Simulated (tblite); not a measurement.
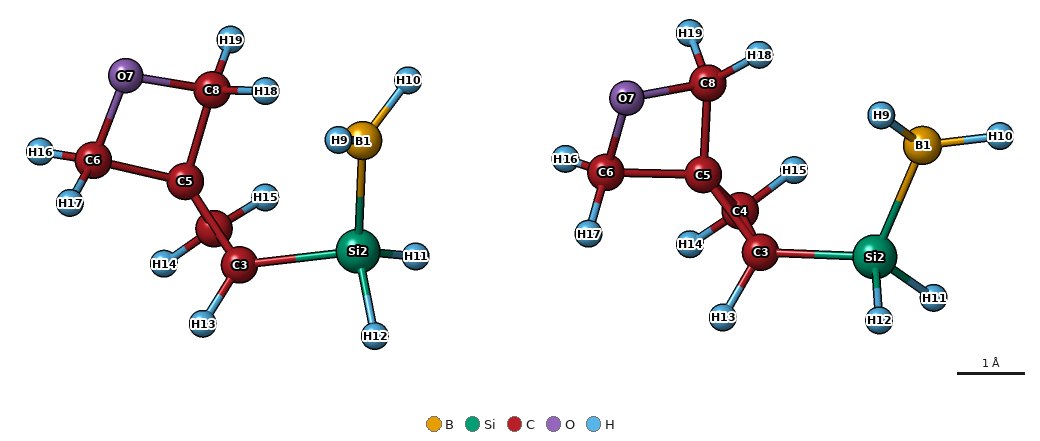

Two geometries of C5H11BOSi, drawn at one scale. One is the start of a relaxation, the other its converged end. A ball-and-stick model, seen at a tilt.

Computed with GFN2-xTB geometry optimisation, gas phase (tblite 0.8.0). 

Question: Which of the two is the end point?

Answer: The left one is the relaxed one. H10 moves most after the best rigid fit: 1.36 Å. Largest moves by element: H 1.36 Å, B 0.69 Å, O 0.49 Å, C 0.39 Å, Si 0.11 Å. Among the contacts that change: B1–H18 2.813 → 1.732 Å, Si2–C3 1.817 → 1.911 Å, C5–C8 1.438 → 1.508 Å, C3–H13 1.132 → 1.084 Å. Bond angles that change, for instance: B1–Si2–H12 104.9° → 117.3°, C5–C8–H18 125.8° → 113.8°, Si2–C3–C5 127.9° → 116.3°. Among other motions, torsion angles change about Si2–C3 by about 25°, O7–C8 by about 25°. The energy falls by 114.0 kJ/mol in 163 geometry steps.

Time and hardware: the GFN2-xTB geometry optimisation behind this (19 atoms in its input) took 2.1 s of wall time on one thread of Arm Neoverse N1, with a peak memory of 0.18 GiB. The host was shared, so the time is rough.
